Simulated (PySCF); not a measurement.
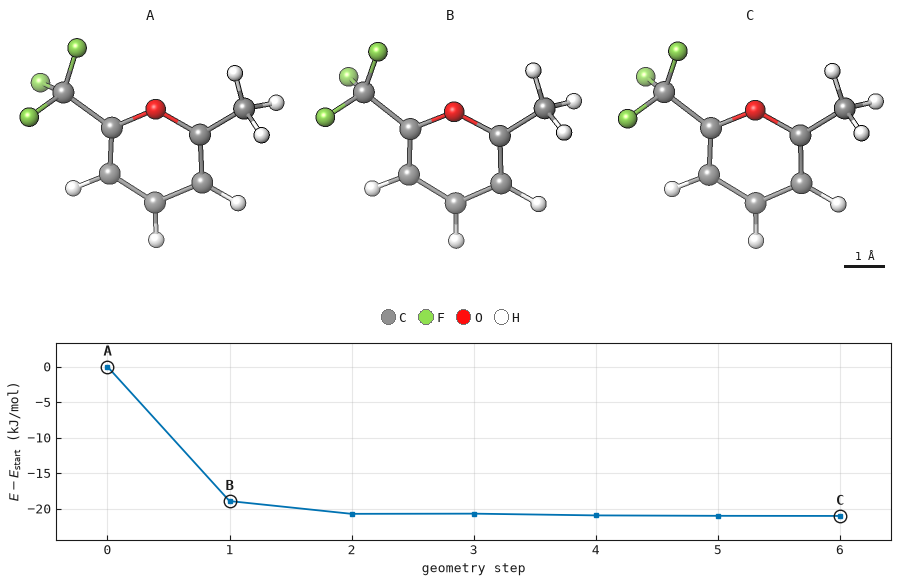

Frames of a relaxation of C₇H₆F₃O (charge +1), marked on the history of the run. The picture is a ball-and-stick view, seen at a tilt.

The start comes from GFN2-xTB. Its atoms were then displaced at random by about 0.01 Å.

Level of theory: PBE0-D3(BJ)/def2-SVP geometry optimisation, gas phase in PySCF. 

Describe the path.

Answer. The energy falls by 21.0 kJ/mol in 6 geometry steps. The largest move after the best rigid fit is that of an F atom, 0.20 Å. Largest moves by element: F 0.20 Å, H 0.09 Å, O 0.05 Å, C 0.04 Å. Some distances before and after: C–H 1.041 → 1.097 Å, C–C 1.429 → 1.390 Å, C–H 1.060 → 1.092 Å, C–C 1.378 → 1.403 Å. Bond angles that change, for instance: H–C–H 103.5° → 107.1°, C–C–H 114.3° → 110.9°, C–C–H 122.6° → 120.0°. Cost: 2.9 min on 1 thread of Intel(R) Xeon(R) Processor @ 2.70GHz, on a shared host. From step 0 to 1: an F atom moves most (0.26 Å), energy −18.9 kJ/mol. From step 1 to 6: the O atom moves most (0.09 Å), energy −2.10 kJ/mol.

```csv
step,"E − E(0), kJ/mol"
0,0.00
1,-18.93
2,-20.73
3,-20.70
4,-20.95
5,-21.01
6,-21.02
```
